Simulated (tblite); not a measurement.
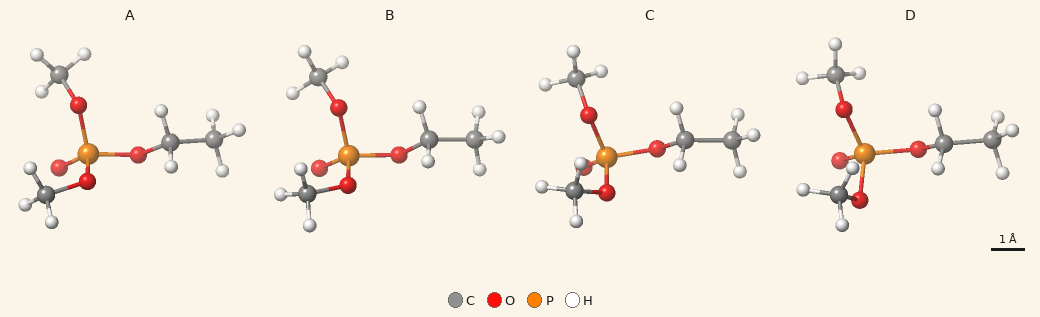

4 geometries from one relaxation of C4H11O4P, in shuffled order. A ball-and-stick model, seen at a tilt.

All numbers below come from GFN2-xTB geometry optimisation, gas phase (tblite). 

**Order the frames from highest to lowest energy.**

D, C, B, A. They are steps 0, 42, 55, 115, at +132.2 kJ/mol, +15.0 kJ/mol, +5.03 kJ/mol relative to the last. Over 115 geometry steps the energy falls by 132.2 kJ/mol. The atom that moves furthest after the best rigid fit is an H atom (1.30 Å). By element the largest moves are H 1.30 Å, O 0.96 Å, C 0.39 Å, P 0.28 Å. Some distances before and after: O–P 1.695 → 1.580 Å, O–P 1.681 → 1.601 Å, O–P 1.522 → 1.457 Å, O–P 1.680 → 1.620 Å. Bond angles that change, for instance: O–P–O 114.3° → 101.0°, O–P–O 106.8° → 117.2°, C–O–P 112.0° → 120.1°. Among other motions, groups turn about O–P by about 75°, C–O by about 60°, C–O by about 30°.

Cost: the GFN2-xTB geometry optimisation behind this (20 atoms in its input) needed 0.95 s of wall time on one thread of Arm Neoverse V1, with a peak memory of 0.18 GiB. The host was shared, so the time is rough.
